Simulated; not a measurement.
# Electron–phonon scattering in Cu2W in the AlB2 type, part 3 of 4

Wanted: the electron–phonon coupling λ, α²F(ω) and the phonon-limited resistivity of Cu2W in the AlB2 type, on meshes from cheap to dear.

DFT PBE, scalar-relativistic, plane waves, PAW; PAW set soft_1.

So far. Step 5 (Phonons: q 2×2×2, k 4×4×6): Among the solved wavevectors the lowest mode, translations apart, is -76.4 cm⁻¹, imaginary. Step 6 (Lattice stability: q 3×3×3, k 6×6×9): Among the solved wavevectors the lowest mode, translations apart, is 50.3 cm⁻¹, so these are real on this k mesh. The relaxed cell has a = 4.215, c = 2.583 Å (conventional setting).

The structure was built from a prototype and need not be the compound's stable phase.

## 7. Coupling and resistivity: q 3×3×3, k 6×6×9, scattering 12×12×12

Phonons, couplings and the Boltzmann equation in one run.

The input, input.yaml:

```yaml
crystal:
  lattice:
    - [4.214958484, 0.0, 0.0]
    - [-2.107479242, 3.650261123, 0.0]
    - [0.0, 0.0, 2.5830558304]
  atoms:
    - { symbol: W, position: [0.0, 0.0, 0.0] }
    - { symbol: Cu, position: [0.3333333333, 0.6666666667, 0.5] }
    - { symbol: Cu, position: [0.6666666667, 0.3333333333, 0.5] }
kpoints:
  mp_grid: { grid: [6, 6, 9] }
hamiltonian:
  xc: pbe
  pseudopotentials: { kind: paw, paw: { folder: soft_1 } }
scf:
  occupations: { method: methfessel_paxton, width: 0.2 }
output:
  eigenvalues: true
phonons:
  method: dfpt
  qmesh: [3, 3, 3]
  temperatures: { t_max: 1000, t_step: 50 }
  qpath:
    path:
      - [[0.0, 0.0, 0.0], [0.5, 0.0, 0.0], [0.33333333, 0.33333333, 0.0], [0.0, 0.0, 0.0], [0.0, 0.0, 0.5], [0.5, 0.0, 0.5], [0.33333333, 0.33333333, 0.5], [0.0, 0.0, 0.5]]
      - [[0.5, 0.0, 0.5], [0.5, 0.0, 0.0]]
      - [[0.33333333, 0.33333333, 0.5], [0.33333333, 0.33333333, 0.0]]
    npoints: 10
  electrical_resistivity:
    mesh: [12, 12, 12]
    temperatures: [20.0, 50.0, 77.0, 100.0, 150.0, 200.0, 300.0, 400.0, 600.0, 800.0]
  superconductivity: { mesh: [12, 12, 12] }
```

Run with:

```console
> dft run input.yaml --threads 4 --pin off --max-ram 12288MiB --backend cpu --events-out ev --progress --plain --runs-dir out
```

Numbers of over 12 decimals in the logs are rounded to 6 here.

What it wrote:

```text
[...]
Crystal: 3 atoms, lattice volume = 39.742 Å³
Basis set: ecut = 420 eV, 783 PW (Γ), exchange–correlation on 60×60×36 points (8 copies of the dense FFT grid, shifted against one another)
Bands: 32, of which v1, the nominal top of the filled ones, is band 26 counted from 1 (25 counted from 0)
Symmetry: 24 space group operations
k-points: 35 of 324
[...]
SCF iter   1: F=—  HF=-23637.002138 eV  |F-HF|=—  |Δ(HF+E_count)|=         —  Δρ=2.11e-1  dr2=1.11e1  ethr=3.10e-3  ⟨swp⟩=4.3  Hψ=3560  notcnv=0
[...]
SCF iter  10: F=-23635.221202 eV  HF=-23635.221202 eV  |F-HF|=1.09e-11  |Δ(HF+E_count)|=  4.73e-11  S|Δr|=    0.00e0  Δρ=1.14e-7  dr2=3.47e-12  ethr=1.00e-12  ⟨swp⟩=5.6  Hψ=5051  notcnv=0
SCF 1 converged in 10 iterations: F = -23635.221202 eV  dr2 = 3.47e-12
[...]
SCF iter   3: F=-23635.221202 eV  HF=-23635.221202 eV  |F-HF|=3.64e-12  |Δ(HF+E_count)|=  7.28e-12  S|Δr|=    0.00e0  Δρ=1.58e-7  dr2=5.70e-12  ethr=1.00e-12  ⟨swp⟩=1.1  Hψ=2393  notcnv=0
SCF 2 converged in 3 iterations: F = -23635.221202 eV  dr2 = 5.70e-12
[...]
SCF iter   1: F=—  HF=-23637.002138 eV  |F-HF|=—  |Δ(HF+E_count)|=         —  Δρ=2.11e-1  dr2=1.11e1  ethr=3.10e-3  ⟨swp⟩=4.3  Hψ=3560  notcnv=0
[...]
SCF iter  10: F=-23635.221202 eV  HF=-23635.221202 eV  |F-HF|=0.00e0  |Δ(HF+E_count)|=  4.73e-11  S|Δr|=    0.00e0  Δρ=1.15e-7  dr2=3.53e-12  ethr=1.00e-12  ⟨swp⟩=2.0  Hψ=3202  notcnv=0
SCF 3 converged in 10 iterations: F = -23635.221202 eV  dr2 = 3.53e-12
[...]
SCF converged after 10 iterations
[...]
Free energy (F): -23635.221202 eV
[...]
Internal energy: -23635.219354 eV  (E = F + TS)
E sigma→0 (E₀):  -23635.220740 eV
Entropy (-TS):   -0.001848 eV (-0.616 meV/atom)
Fermi energy:    19.045027 eV
[...]
--- Band table (eV; the first three rows and the last of 35) ---
  k-point 0: bands = [... 22 lower, 16.1483, 16.1483, 16.3902, 16.3902, 22.0960, 22.0960, 23.1883, 23.9818, ... 2 higher]
  k-point 1: bands = [... 22 lower, 16.0723, 16.4854, 16.9508, 16.9508, 20.9353, 20.9353, 23.3094, 25.2346, ... 2 higher]
  k-point 2: bands = [... 22 lower, 15.8885, 17.9479, 17.9479, 18.0095, 19.5406, 19.5406, 23.6925, 25.9571, ... 2 higher]
  k-point 34: bands = [... 22 lower, 16.8969, 16.8969, 17.9540, 17.9540, 19.8109, 21.2602, 22.5747, 22.5747, ... 2 higher]
[...]
ASR residual: 7.388e-5 → 0.000e0 eV/Å²; symmetrization residual: 1.524e-7 eV/Å²
  ASR residual per site (eV/Å²): 1.84e-5 7.39e-5 7.39e-5
  Γ frequencies (cm⁻¹): 0.00 0.00 0.00 50.34 129.82 174.50 174.50 257.34 257.34
--- Phonons (arbitrary-q DFPT): 6 irreducible q on the 3×3×3 mesh ---
[...]
interpolated dispersion: 93 rows × 9 modes
[...]
--- Electrical resistivity: potentials and phonons of a 3×3×3 supercell ---
  scattering by harmonic phonons alone, with no dipole-dipole term; scattering by other electrons, impurities, surfaces and spin disorder is left out, and so is spin–orbit coupling
  the resistivity is that of a variational response, whose dependence on the energy is improved iteratively
  at the Fermi level of each mesh (of a tensor a third of its trace):
           mesh   spin    states/(eV spin)  plasma energy (eV)         λ      λ_tr    ħω_log (meV)
       12×12×12                     1.6056              5.0016    0.4919    0.5933          14.792
          6×6×6                     1.0403              3.6304    0.3512    0.4361          12.677
          3×3×3                     1.1582              5.5579    0.7041    0.4935           6.517
  resistivity on the deck's mesh, µΩ·cm:
     T (K)       trace/3  mesh converged            xx            yy            zz    lowest order   relaxation time
     20.00     6.2910e-2              no     8.4094e-2     8.4094e-2     2.0543e-2       2.0391e-1         8.0007e-2
     50.00      1.8741e0              no      2.4053e0      2.4053e0     8.1188e-1        2.6591e0          1.9309e0
     77.00      4.9945e0              no      6.3883e0      6.3883e0      2.2068e0        6.0516e0          5.0583e0
    100.00      7.8771e0              no      1.0071e1      1.0071e1      3.4885e0        9.0392e0          7.9418e0
    150.00      1.3920e1              no      1.7791e1      1.7791e1      6.1788e0        1.5312e1          1.3990e1
    200.00      1.9570e1              no      2.4988e1      2.4988e1      8.7351e0        2.1251e1          1.9650e1
    300.00      3.0145e1              no      3.8374e1      3.8374e1      1.3688e1        3.2468e1          3.0253e1
    400.00      4.0229e1              no      5.1044e1      5.1044e1      1.8599e1        4.3174e1          4.0372e1
    600.00      5.9773e1              no      7.5445e1      7.5445e1      2.8430e1        6.3842e1          5.9974e1
    800.00      7.8831e1              no      9.9200e1      9.9200e1      3.8092e1        8.3943e1          7.9036e1
  mean free path at 20 K (of a tensor a third of its trace): 3406 nm by what each carries, 2023 by the Fermi surface alone
  Hall coefficient in a weak field at 20 K (a third of the trace): -2.239e-10 m³/C (how far it moves between the two finest meshes is not known); by each state's relaxation time: -4.650e-10 m³/C; by a constant relaxation time: -3.553e-11 m³/C
[...]
the resistivity times a path that all electrons share, by the Fermi surface of the deck's mesh alone (a third of the trace): 1.081e-15 Ω·m²
  not converged in the mesh (λ; λ_tr; the resistivity at 20 K by 114.00 %; the resistivity at 50 K by 54.47 %; the resistivity at 77 K by 50.06 %; the resistivity at 100 K by 51.84 %; the resistivity at 150 K by 58.40 %; the resistivity at 200 K by 64.26 %; the resistivity at 300 K by 69.43 %; the resistivity at 400 K by 69.34 %; the resistivity at 600 K by 64.60 %; the resistivity at 800 K by 60.78 %): between neigh [...]
  vibrations of 27 cells: unjudged by the run; compare a larger repeat
  the changes of the potential over all sites missed a rigid shift's by 0.00 % (the site terms' by 0.02 %)
  at the force constants' own smearing the fine mesh and the k-points of their solves give squared frequencies that differ by 94.1 % of the larger at the most, at (0, 0, 0)
--- Superconductivity: potentials and phonons of a 3×3×3 supercell ---
           mesh         λ    ħω_log (meV)  μ* declared at (meV)
       12×12×12    0.4919          14.792               17.904
          6×6×6    0.3512          12.677               16.755
          3×3×3    0.7041           6.517               13.627
  λ by the species' shares of the modes' patterns: W 0.2644, Cu 0.2275
  with the Fermi level up to 33.4 meV (the hardest mode) off, states and modes as they are: density of states 1.0082 to 1.9044 /eV of one spin and cell, λ 0.4443 to 0.8340
  transition temperature on the deck's mesh (K), isotropic and anisotropic, restricted to the Fermi surface (FSR) and over the full bandwidth (FBW), and the last with the density of states resolved in a narrower window:
        μ*   McMillan   Allen–Dynes      iso. FSR      iso. FBW    aniso. FSR    aniso. FBW  narrow window
      0.08      2.610         2.673         2.446         2.149         3.355         3.440          3.420
      0.10      1.954         1.997         1.776         1.580         2.684         2.787          2.776
      0.12      1.399         1.427         1.235         1.105         2.124         2.221          2.219
      0.13      1.160         1.182         1.010         0.904         1.883         1.971          1.973
      0.14      0.947         0.964         0.814         0.726         1.666         1.742          1.748
      0.16      0.596         0.606         0.502         0.440         1.298         1.347          1.359
      0.20      0.173         0.175         0.146         0.113         0.788         0.785          0.804
  isotope coefficients −∂ln Tc/∂ln M under μ* = 0.13, the force constants as they are, of the isotropic transitions restricted to the Fermi surface and over the full bandwidth: W 0.248 and 0.210, Cu 0.076 and 0.059
  gaps at the Fermi level over the full bandwidth under μ* = 0.1, 0.697 K: 0.191 to 0.694 meV
[...]
not converged in the mesh (λ, the transition temperature): between neighbouring meshes, the two finest first, λ moves by 28.61 % and 100.48 % and the anisotropic transition temperature over the full bandwidth at μ* = 0.13 by 86.25 % and 648.90 %; converged means that the two finest part by at most 2.00 % and 5.00 %
  vibrations of 27 cells: unjudged by the run; compare a larger repeat
[...]
```

The job ended after 16 min (4 threads of Arm Neoverse V1, shared host; peak memory 6.6 GiB).

Numbers from this step:

```
resistivity at 300 K                 : 30.15 μΩ cm, mean of the axes
coupling constant λ                  : 0.4919
density of states at the Fermi level : 1.606 states/eV a spin and cell
log mean phonon energy ħω_log        : 14.79 meV
transport coupling constant λ_tr     : 0.5692, 0.5692, 0.6415 (xx, yy, zz)
Drude plasma energy                  : 3.696, 3.696, 6.908 eV (xx, yy, zz)
resistivity times mean free path     : 13.21, 13.21, 6.018 × 10⁻¹⁶ Ω m² (xx, yy, zz)
second-moment phonon energy ħω₂      : 17.90 meV
```

Some points of the scattering mesh along the symmetry lines, up to three branches each (those of largest λ), at most 39 rows; the frequencies are those of the scattering step, which can differ from the solved and plainly interpolated ones; single rows converge slowly. Mode couplings:

| q1 | q2 | q3 | branch | ħω (meV) | λ_q | half width (meV) |
| --- | --- | --- | --- | --- | --- | --- |
| 0.25 | 0.25 | 0 | 2 | 10.72 | 0.0799 | 0.0463 |
| 0.25 | 0.25 | 0 | 4 | 12.27 | 0.125 | 0.0945 |
| 0.25 | 0.25 | 0 | 7 | 24.46 | 0.0692 | 0.209 |
| 0 | 0 | 0.5 | 1 | 15.3 | 0.185 | 0.218 |
| 0 | 0 | 0.5 | 2 | 15.3 | 0.185 | 0.218 |
| 0 | 0 | 0.5 | 3 | 17.11 | 0.64 | 0.945 |
| 0.3333 | 0.3333 | 0.5 | 1 | 13.14 | 0.374 | 0.326 |
| 0.3333 | 0.3333 | 0.5 | 2 | 13.14 | 0.374 | 0.326 |
| 0.3333 | 0.3333 | 0.5 | 3 | 15.99 | 0.251 | 0.324 |
| 0.5 | 0 | 0.1667 | 1 | 10.32 | 0.0521 | 0.028 |
| 0.5 | 0 | 0.1667 | 4 | 15.43 | 0.0193 | 0.0232 |
| 0.5 | 0 | 0.1667 | 8 | 28.87 | 0.0213 | 0.0897 |
| 0.3333 | 0.3333 | 0 | 1 | 11.33 | 0.0866 | 0.056 |
| 0.3333 | 0.3333 | 0 | 2 | 11.33 | 0.0866 | 0.056 |
| 0.3333 | 0.3333 | 0 | 3 | 11.69 | 0.0369 | 0.0254 |

The run reports squared frequencies that differ by up to 94 % between the solve mesh and the fine mesh. Some states were left unconverged by the eigensolver. By its own test the run is not converged in the mesh. λ = 0.492 and 30.1 μΩ cm at 300 K. The run's own test puts 69 % between its two finest meshes on the component of the resistivity at 300 K that moves most, so it is not converged. By the run's own test λ moves by 29 % between its two finest scattering meshes.

## 8. Resistivity: scattering mesh 18×18×20

The next rung changes the scattering mesh, which samples the Fermi surface.

Edit input.yaml of step 7 so:

```diff
@@ -29,4 +29,4 @@
   electrical_resistivity:
-    mesh: [12, 12, 12]
+    mesh: [18, 18, 20]
     temperatures: [20.0, 50.0, 77.0, 100.0, 150.0, 200.0, 300.0, 400.0, 600.0, 800.0]
-  superconductivity: { mesh: [12, 12, 12] }
+  superconductivity: { mesh: [18, 18, 20] }
```

What it wrote:

```text
[...]
Crystal: 3 atoms, lattice volume = 39.742 Å³
Basis set: ecut = 420 eV, 783 PW (Γ), exchange–correlation on 60×60×36 points (8 copies of the dense FFT grid, shifted against one another)
Bands: 32, of which v1, the nominal top of the filled ones, is band 26 counted from 1 (25 counted from 0)
Symmetry: 24 space group operations
k-points: 35 of 324
[...]
SCF iter   1: F=—  HF=-23637.002138 eV  |F-HF|=—  |Δ(HF+E_count)|=         —  Δρ=2.11e-1  dr2=1.11e1  ethr=3.10e-3  ⟨swp⟩=4.3  Hψ=3560  notcnv=0
[...]
SCF iter  10: F=-23635.221202 eV  HF=-23635.221202 eV  |F-HF|=1.09e-11  |Δ(HF+E_count)|=  4.73e-11  S|Δr|=    0.00e0  Δρ=1.14e-7  dr2=3.47e-12  ethr=1.00e-12  ⟨swp⟩=5.6  Hψ=5051  notcnv=0
SCF 1 converged in 10 iterations: F = -23635.221202 eV  dr2 = 3.47e-12
[...]
SCF iter   3: F=-23635.221202 eV  HF=-23635.221202 eV  |F-HF|=3.64e-12  |Δ(HF+E_count)|=  7.28e-12  S|Δr|=    0.00e0  Δρ=1.58e-7  dr2=5.70e-12  ethr=1.00e-12  ⟨swp⟩=1.1  Hψ=2393  notcnv=0
SCF 2 converged in 3 iterations: F = -23635.221202 eV  dr2 = 5.70e-12
[...]
SCF iter   1: F=—  HF=-23637.002138 eV  |F-HF|=—  |Δ(HF+E_count)|=         —  Δρ=2.11e-1  dr2=1.11e1  ethr=3.10e-3  ⟨swp⟩=4.3  Hψ=3560  notcnv=0
[...]
SCF iter  10: F=-23635.221202 eV  HF=-23635.221202 eV  |F-HF|=0.00e0  |Δ(HF+E_count)|=  4.73e-11  S|Δr|=    0.00e0  Δρ=1.15e-7  dr2=3.53e-12  ethr=1.00e-12  ⟨swp⟩=2.0  Hψ=3202  notcnv=0
SCF 3 converged in 10 iterations: F = -23635.221202 eV  dr2 = 3.53e-12
[...]
SCF converged after 10 iterations
[...]
Free energy (F): -23635.221202 eV
[...]
Internal energy: -23635.219354 eV  (E = F + TS)
E sigma→0 (E₀):  -23635.220740 eV
Entropy (-TS):   -0.001848 eV (-0.616 meV/atom)
Fermi energy:    19.045027 eV
[...]
--- Band table (eV; the first three rows and the last of 35) ---
  k-point 0: bands = [... 22 lower, 16.1483, 16.1483, 16.3902, 16.3902, 22.0960, 22.0960, 23.1883, 23.9818, ... 2 higher]
  k-point 1: bands = [... 22 lower, 16.0723, 16.4854, 16.9508, 16.9508, 20.9353, 20.9353, 23.3094, 25.2346, ... 2 higher]
  k-point 2: bands = [... 22 lower, 15.8885, 17.9479, 17.9479, 18.0095, 19.5406, 19.5406, 23.6925, 25.9571, ... 2 higher]
  k-point 34: bands = [... 22 lower, 16.8969, 16.8969, 17.9540, 17.9540, 19.8109, 21.2602, 22.5747, 22.5747, ... 2 higher]
[...]
ASR residual: 7.388e-5 → 0.000e0 eV/Å²; symmetrization residual: 1.524e-7 eV/Å²
  ASR residual per site (eV/Å²): 1.84e-5 7.39e-5 7.39e-5
  Γ frequencies (cm⁻¹): 0.00 0.00 0.00 50.34 129.82 174.50 174.50 257.34 257.34
--- Phonons (arbitrary-q DFPT): 6 irreducible q on the 3×3×3 mesh ---
[...]
interpolated dispersion: 93 rows × 9 modes
[...]
--- Electrical resistivity: potentials and phonons of a 3×3×3 supercell ---
[...]
at the Fermi level of each mesh (of a tensor a third of its trace):
[...]
18×18×20                     1.4263              4.2584    0.4547    0.5225          14.141
         9×9×10                     1.0703              4.5676    0.4112    0.4333          13.217
  resistivity on the deck's mesh, µΩ·cm:
[...]
20.00     7.3454e-2              no     8.6754e-2     8.6754e-2     4.6856e-2       2.0780e-1         8.8157e-2
     50.00      2.0526e0              no      2.3416e0      2.3416e0      1.4747e0        2.7667e0          2.0846e0
     77.00      5.3243e0              no      6.0941e0      6.0941e0      3.7845e0        6.2679e0          5.3523e0
    100.00      8.3177e0              no      9.5505e0      9.5505e0      5.8520e0        9.3400e0          8.3400e0
    150.00      1.4580e1              no      1.6851e1      1.6851e1      1.0038e1        1.5766e1          1.4598e1
    200.00      2.0436e1              no      2.3756e1      2.3756e1      1.3794e1        2.1861e1          2.0463e1
    300.00      3.1532e1              no      3.7008e1      3.7008e1      2.0581e1        3.3533e1          3.1601e1
    400.00      4.2279e1              no      5.0017e1      5.0017e1      2.6803e1        4.4865e1          4.2409e1
    600.00      6.3119e1              no      7.5705e1      7.5705e1      3.7945e1        6.6809e1          6.3388e1
    800.00      8.3132e1              no      1.0089e2      1.0089e2      4.7625e1        8.7913e1          8.3503e1
[...]
vibrations of 27 cells: unjudged by the run; compare a larger repeat
[...]
--- Superconductivity: potentials and phonons of a 3×3×3 supercell ---
           mesh         λ    ħω_log (meV)  μ* declared at (meV)
       18×18×20    0.4547          14.141               17.345
         9×9×10    0.4112          13.217               16.046
  λ by the species' shares of the modes' patterns: W 0.2359, Cu 0.2188
[...]
0.08      1.863         1.903         1.721         1.702         2.124         2.180          2.175
      0.10      1.329         1.355         1.189         1.178         1.575         1.618          1.616
      0.12      0.896         0.912         0.777         0.768         1.136         1.164          1.165
      0.13      0.716         0.728         0.613         0.604         0.954         0.975          0.978
      0.14      0.561         0.570         0.475         0.465         0.796         0.810          0.814
      0.16      0.319         0.324         0.266         0.256         0.541         0.544          0.550
      0.20      0.067         0.067    none_found    none_found         0.232         0.224          0.229
  none_found: no transition down to 0.1 K
[...]
vibrations of 27 cells: unjudged by the run; compare a larger repeat
[...]
```

Run time: 19 min. Hardware: 4 threads; peak memory 6.6 GiB.

Numbers from this step:

- resistivity at 300 K: 31.53 μΩ cm, mean of the axes
- coupling constant λ: 0.4547
- density of states at the Fermi level: 1.426 states/eV a spin and cell
- log mean phonon energy ħω_log: 14.14 meV
- transport coupling constant λ_tr: 0.5325, 0.5325, 0.5026 (xx, yy, zz)
- Drude plasma energy: 3.883, 3.883, 4.925 eV (xx, yy, zz)
- resistivity times mean free path: 10.98, 10.98, 8.396 × 10⁻¹⁶ Ω m² (xx, yy, zz)
- second-moment phonon energy ħω₂: 17.34 meV

Solved on the 3×3×3 mesh alone; all other wavevectors are interpolated. Phonon branches along the path, in cm⁻¹:

| point | branch 1 | branch 2 | branch 3 | branch 4 | branch 5 | branch 6 | branch 7 | branch 8 | branch 9 |
| --- | --- | --- | --- | --- | --- | --- | --- | --- | --- |
| Γ | 0 | 0 | 0 | 50 | 130 | 174 | 174 | 257 | 257 |
| M | 80 | 98 | 101 | 101 | 110 | 145 | 191 | 237 | 266 |
| K | 95 | 95 | 96 | 98 | 98 | 131 | 222 | 222 | 268 |
| Γ | 0 | 0 | 0 | 50 | 130 | 174 | 174 | 257 | 257 |
| A | 122 | 122 | 148 | 148 | 164 | 210 | 214 | 255 | 255 |
| L | 96 | 124 | 139 | 186 | 189 | 191 | 196 | 232 | 260 |
| H | 112 | 112 | 145 | 186 | 194 | 194 | 211 | 211 | 259 |
| A | 122 | 122 | 148 | 148 | 164 | 210 | 214 | 255 | 255 |
| jump to L | 96 | 124 | 139 | 186 | 189 | 191 | 196 | 232 | 260 |
| M | 80 | 98 | 101 | 101 | 110 | 145 | 191 | 237 | 266 |
| jump to H | 112 | 112 | 145 | 186 | 194 | 194 | 211 | 211 | 259 |
| K | 95 | 95 | 96 | 98 | 98 | 131 | 222 | 222 | 268 |

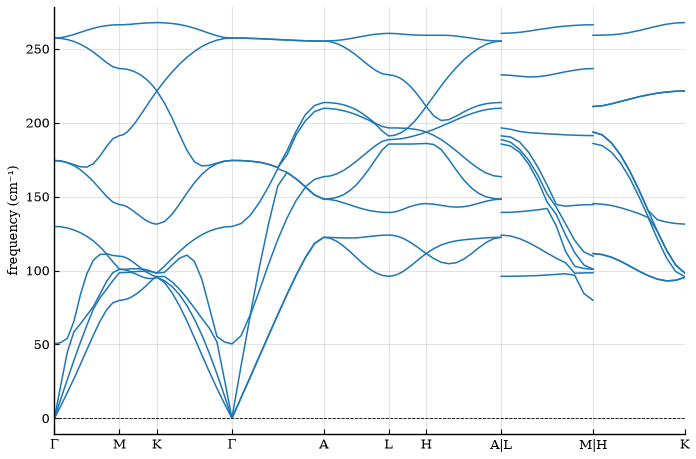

Phonon branches along the path.

The Eliashberg function α²F has structure finer than the step of the table below, so its rows give means over 2 meV, whole bins alone (the curve runs from 0.13 to 33.2 meV). Peaks (meV: height): α²F 11.9: 0.412, 14.5: 0.313, 17.6: 0.319, 21.2: 0.226, 29.1: 0.138, 33.0: 0.486; α²F tr 11.9: 0.466, 14.5: 0.395, 17.6: 0.333, 19.4: 0.244, 21.2: 0.185, 22.8: 0.194, 32.5: 0.199.

Eliashberg function α²F against phonon energy; means over each step:

| phonon energy (meV) | α²F | α²F tr |
| --- | --- | --- |
| 2 | 0.00259 | 0.00298 |
| 4 | 0.0128 | 0.0173 |
| 6 | 0.0197 | 0.0268 |
| 8 | 0.0377 | 0.0481 |
| 10 | 0.126 | 0.162 |
| 12 | 0.312 | 0.355 |
| 14 | 0.210 | 0.268 |
| 16 | 0.0968 | 0.133 |
| 18 | 0.194 | 0.231 |
| 20 | 0.158 | 0.203 |
| 22 | 0.146 | 0.153 |
| 24 | 0.0856 | 0.0779 |
| 26 | 0.0224 | 0.0150 |
| 28 | 0.0605 | 0.0459 |
| 30 | 0.0773 | 0.0554 |
| 32 | 0.197 | 0.126 |

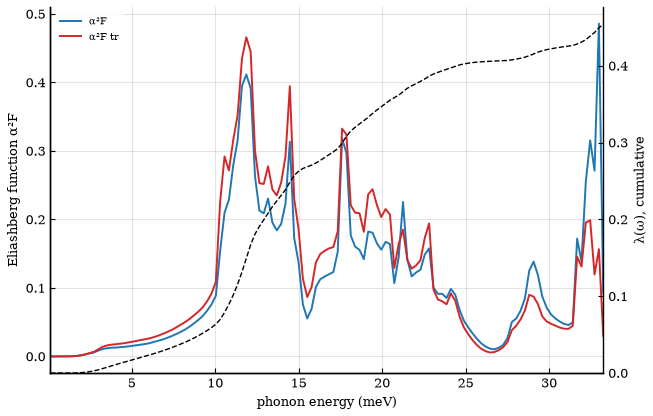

Eliashberg function α²F against phonon energy. The dashed line is the running λ.

Phonon-limited, linearised Boltzmann equation on a 18x18x20 mesh. The resistivity by temperature; values in μΩ cm:

| temperature (K) | along x | along z |
| --- | --- | --- |
| 20 | 0.0867 | 0.0469 |
| 50 | 2.34 | 1.48 |
| 77 | 6.09 | 3.79 |
| 100 | 9.55 | 5.85 |
| 150 | 16.9 | 10.0 |
| 200 | 23.8 | 13.8 |
| 300 | 37.0 | 20.6 |
| 400 | 50.0 | 26.8 |
| 600 | 75.7 | 38.0 |
| 800 | 101 | 47.6 |

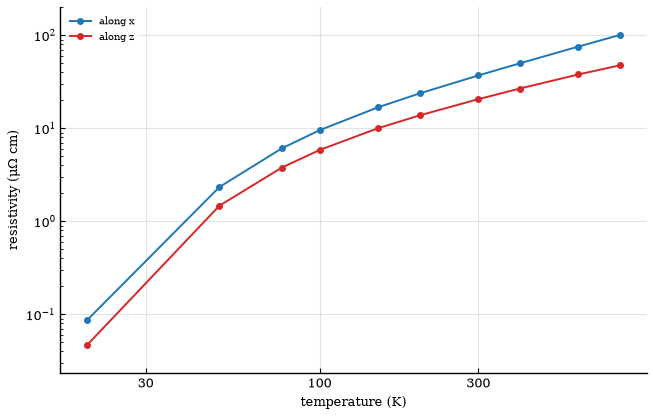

Resistivity against temperature.

Resistivity, by row:

| T (K) | ρ_xx (μΩ cm) | ρ_yy | ρ_zz | ρ by Ziman's lowest order, mean | ρ by relaxation times, mean | within 2 % of the coarser mesh |
| --- | --- | --- | --- | --- | --- | --- |
| 20 | 0.08675 | 0.08675 | 0.04686 | 0.2078 | 0.08816 | no |
| 50 | 2.342 | 2.342 | 1.475 | 2.767 | 2.085 | no |
| 77 | 6.094 | 6.094 | 3.785 | 6.268 | 5.352 | no |
| 100 | 9.551 | 9.551 | 5.852 | 9.34 | 8.34 | no |
| 150 | 16.85 | 16.85 | 10.04 | 15.77 | 14.6 | no |
| 200 | 23.76 | 23.76 | 13.79 | 21.86 | 20.46 | no |
| 300 | 37.01 | 37.01 | 20.58 | 33.53 | 31.6 | no |
| 400 | 50.02 | 50.02 | 26.8 | 44.86 | 42.41 | no |
| 600 | 75.71 | 75.71 | 37.95 | 66.81 | 63.39 | no |
| 800 | 100.9 | 100.9 | 47.63 | 87.91 | 83.5 | no |

(Part 3 of 4 ends here.)

[Logs are printed without paths, hosts, clocks, repeated set-up lines and the standing remarks that a program may print on its own settings, such as how far it seeks lower states.]

[Hosts, paths, dates, database ids (printed as entryN), source tags and the programs' standing remarks are cut or masked in the printed files.]
